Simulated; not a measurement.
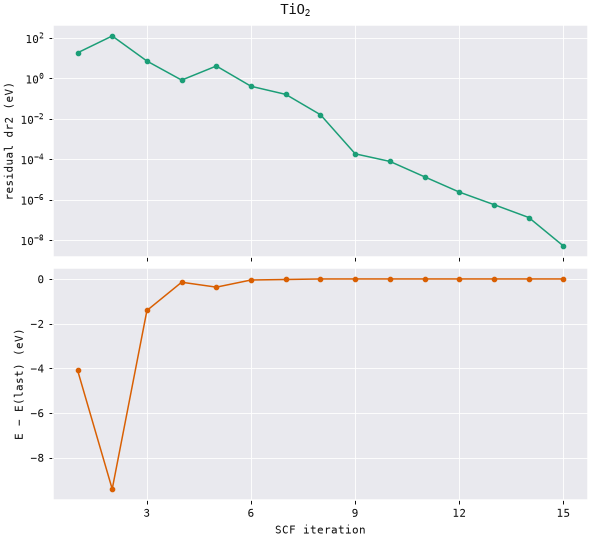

The plot shows the SCF iterations of a calculation: density residual dr2, Harris–Foulkes energy less its last value.

TiO₂ (slab, 3 atoms in the cell), run with an electronic-structure code.

```
crystal:
  lattice:
    - [2.870146256, 0.0, 0.0]
    - [-1.435073128, 2.4856195703, 0.0]
    - [0.0, 0.0, 32.0]
  atoms:
    - { symbol: Ti, position: [0.0, 0.0, 0.5] }
    - { symbol: O, position: [0.3333333333, 0.6666666667, 0.535227856] }
    - { symbol: O, position: [0.3333333333, 0.6666666667, 0.464772144] }
  periodic: [true, true, false]
basis:
  ecutwfc: "350 eV"
kpoints:
  mp_grid: { grid: [4, 4, 1] }
hamiltonian:
  xc: pbe
  dispersion: d3bj
scf:
  occupations: { method: tetrahedron_uncorrected }
output:
  forces: true
  eigenvalues: true
  stress: true
efield:
  axis: 3
  amplitude: -0.2
```

Launched with:
```bash
dft run input.yaml --threads 2 --pin off --max-ram 5120MiB --backend cpu --events-out ev --progress --plain --runs-dir out
```

**How did this run end?**

It converged, after 15 iterations. The residual falls unevenly and jumps up by a factor of two or more twice on the way down.

**Is anything amiss with this input?**

The cutoff lies under the one recommended for these potentials, so the energies aren't converged.

The run behind this (3 atoms in its input) took 1.5 s of wall time on 2 threads of Arm Neoverse V1, with a peak memory of 0.32 GiB. The host was shared, and the program was a development build.
